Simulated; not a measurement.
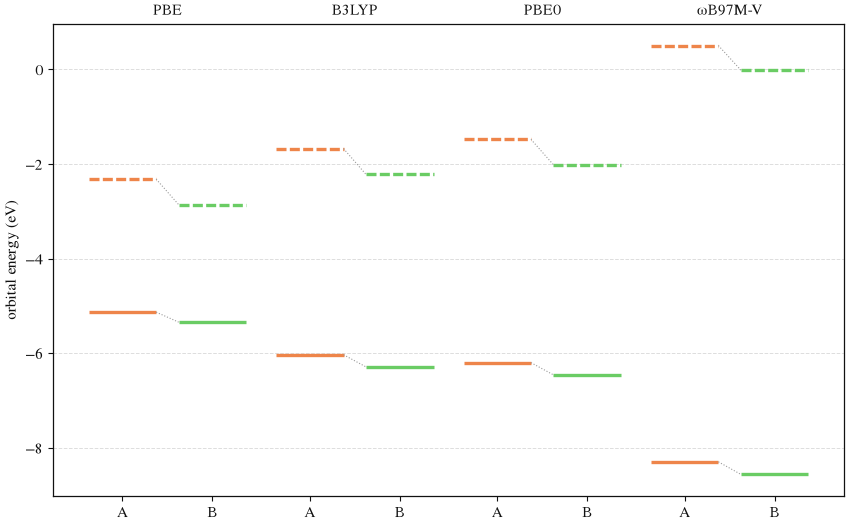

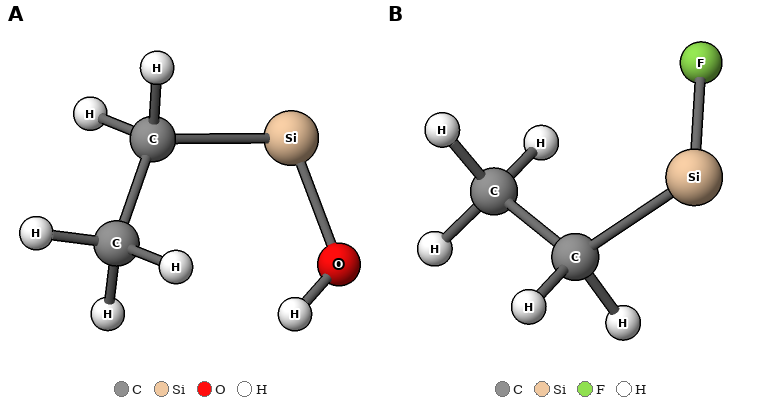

One change: A, C₂H₆OSi (SMILES CC[Si]O), becomes B, C₂H₅FSi (SMILES CC[Si]F). OH on Si is replaced by F. HOMO (solid) and LUMO (dashed) computed in def2-TZVPP at PBE0-D4/def2-TZVP geometries, both minima by their frequencies, gas phase. Empty levels above zero depend strongly on the basis.

Q: What does the change do to HOMO and LUMO?

A: PBE: the HOMO falls by 0.21 eV, the LUMO falls by 0.54 eV, and the separation goes from 2.81 to 2.48 eV. B3LYP: the HOMO falls by 0.26 eV, the LUMO falls by 0.55 eV, and the separation goes from 4.36 to 4.07 eV. PBE0: the HOMO falls by 0.26 eV, the LUMO falls by 0.54 eV, and the separation goes from 4.72 to 4.44 eV. ωB97M-V: the HOMO falls by 0.27 eV, the LUMO falls by 0.52 eV, and the separation goes from 8.80 to 8.55 eV.

Q: Do the functionals agree on the effect?

A: They agree on the direction for both levels; the HOMO shift lies between −0.27 and −0.21 eV and the LUMO shift between −0.55 and −0.52 eV, while the separations themselves differ by up to 6.1 eV between functionals.

Note: one conformer of each flexible molecule.
